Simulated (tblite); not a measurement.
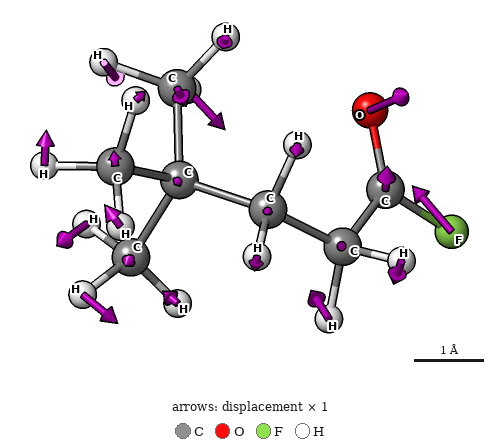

A relaxation of C7H13FO. The starting structure is drawn; purple arrows show the displacements, at their true length. The two geometries are superimposed by the best rigid fit.

The picture is a ball-and-stick view, seen at a tilt.

Theory: tblite, GFN2-xTB geometry optimisation, gas phase. 

What did the optimiser do to the structure, and how much energy did it gain?

The largest move after the best rigid fit is that of the O atom, 1.19 Å. By element the largest moves are O 1.19 Å, F 0.92 Å, H 0.88 Å, C 0.46 Å. Near-neighbour distances that change, for instance: C–C 1.462 → 1.532 Å, C–C 1.478 → 1.540 Å, C–H 1.155 → 1.095 Å, C–H 1.137 → 1.092 Å. Bond angles that change, for instance: C–C–C 120.3° → 112.2°, H–C–H 100.3° → 107.5°, C–C–C 102.1° → 108.8°. Among other motions, groups turn about C–C by about 40°, C–C by about 25°, C–C by about 20°. The energy falls by 26.9 kcal/mol in 126 geometry steps. The run took 0.75 s on 1 thread of Arm Neoverse V2, on a shared host.
